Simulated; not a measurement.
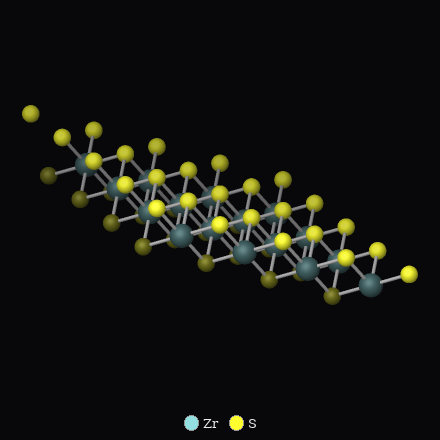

The system is S on a two-dimensional sheet of ZrS₂ of the 1T type (12 atoms of substrate and one adsorbate in a 2 × 2 cell); the picture shows it without the atoms that are moved over the map. 
- S is moved over the surface cell; relaxed at each place: the height of the adsorbate's atoms; substrate rigid; the origin of the map has the adsorbate above S5.
- Places are given modulo a cell vector. The map is drawn in real space over the plane of the surface.
- Grid: 6 × 6 points; 10 points were computed and 26 follow by symmetry.
- Places are given in fractions of the 1 × 1 surface cell.
- All energies are given in eV relative to the lowest grid point.
- Energies and slopes of some neighbouring points disagree (a jump in structure or state, or too coarse a mesh). The relaxed height changes by up to 1.1 Å between neighbouring points. The magnetic moment jumps between some neighbouring points.
- These are results of an electronic-structure code, DFT PBE+D3(BJ), scalar-relativistic, plane waves, PAW, not measurements. Settings: cutoff 420 eV, k-mesh 6×6×1, gaussian smearing 0.05 eV, spin-polarised.

Range: position of S13 along the first surface vector from 0.000 to 0.833; position of S13 along the second surface vector from 0.000 to 0.833.

### Predict the map.

The lowest grid point is at the top site over a surface S atom, (0/6, 0/6) of the cell vectors. The highest grid point, a threefold hollow over a third-layer S atom, (2/6, 4/6) of the cell vectors, lies 2.54 eV above the lowest. At the lowest point the adsorbate has 1 S at 1.98 Å as nearest neighbours, at the highest 3 S at 2.13 Å. Its relaxed height above the top atom is 1.98 Å at the lowest and 0.34 Å at the highest point.

```
second ↓, first →   0/6   1/6   2/6   3/6   4/6   5/6
              5/6  0.00  0.21  1.12  1.12  0.21  0.00
              4/6  0.20  1.12  2.54  1.12  0.20  0.00
              3/6  0.82  1.12  1.12  0.82  0.38  0.38
              2/6  0.20  0.21  0.20  0.38  1.06  0.38
              1/6  0.00  0.00  0.00  0.38  0.38  0.00
              0/6  0.00  0.00  0.20  0.82  0.20  0.00
```

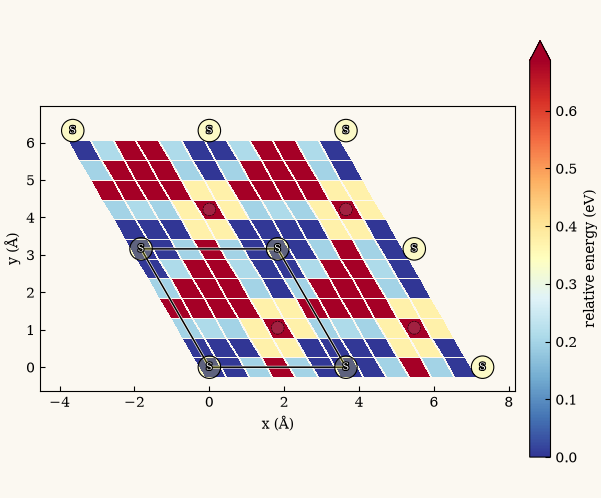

Drawn: one coloured cell a grid point, labelled circles for the atoms of the top layer and small ones for the second layer, the outline of one cell of the 2 × 2 shown, one colour for all values above the top of the scale.

Each point was launched as `dft run input.yaml --threads 4 --pin off --max-ram 12288MiB --backend cpu --events-out ev --progress --plain --runs-dir out`. Time for the 10 points that were run: 16 min on 4 threads of Intel(R) Xeon(R) 6975P-C (Granite Rapids), with other jobs on the host.

PAW datasets: the set soft_1.
